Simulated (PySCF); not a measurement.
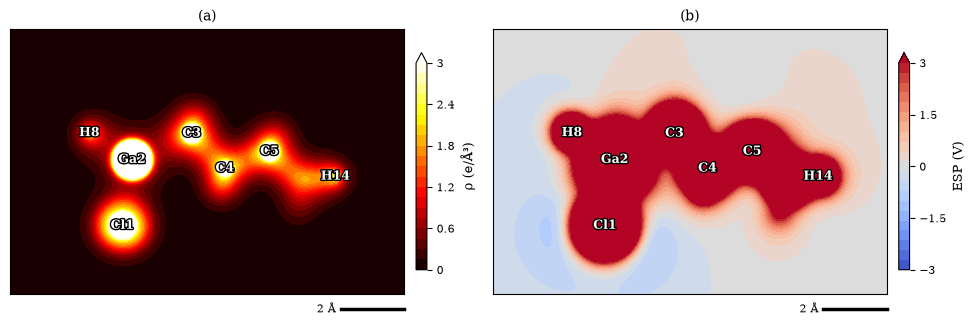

Figure. C5H10ClGa (SMILES [Cl][GaH][CH2]CC1CC1). (a) total electron density; (b) molecular electrostatic potential on the plane of atoms Cl1, Ga2 and C3.

Geometry: GFN2-xTB.

Computed with wB97X-D/def2-SVPD, SCF density, gas phase in PySCF.

Input

```
{"job": {"kind": "uv", "xc": "wB97X-D", "basis": "def2-SVPD", "nstates": 8, "ntriplets": 3}, "charge": 0, "multiplicity": 1}
Cl     3.657855     1.747230     0.141431
Ga     3.144908    -0.276183     0.021115
C      1.198554    -0.904818    -0.177350
C      0.296288     0.310145    -0.417406
C     -1.165041    -0.075656    -0.433851
C     -2.210354     0.921792    -0.035383
C     -1.899060    -0.236609     0.863312
H      4.394477    -1.258544     0.091693
H      1.116989    -1.617056    -1.004798
H      0.878545    -1.435332     0.726469
H      0.459230     1.052068     0.374040
H      0.565225     0.784598    -1.369726
H     -1.422997    -0.765634    -1.229411
H     -3.150206     0.925502    -0.565908
H     -1.882943     1.903283     0.272141
H     -1.361774    -0.034246     1.778153
H     -2.626694    -1.028510     0.955569
```

Launched as:

```sh
OMP_NUM_THREADS=1 python probes_run.py task.json out
```

### What do the fields say about this system?

The section cuts through Cl, Ga, C and H sites.
C–C (1.51 Å): ρ at the midpoint is about 1.7 e/Å³.
C–Ga (2.05 Å): ρ at the midpoint is about 0.71 e/Å³.
Ga–Cl (2.09 Å): ρ is about 0.75 e/Å³ halfway.
Ga–H (1.59 Å): ρ at the midpoint is about 0.92 e/Å³.
Outside the dense part of the molecule the potential is most negative (−0.8 V) near Cl1.

Time and hardware: the TDDFT wB97X-D/def2-SVPD run behind this (17 atoms in its input) needed 2.3 min of wall time on one thread of Arm Neoverse N1, with a peak memory of 1.2 GiB. The host was shared, so the time is rough.
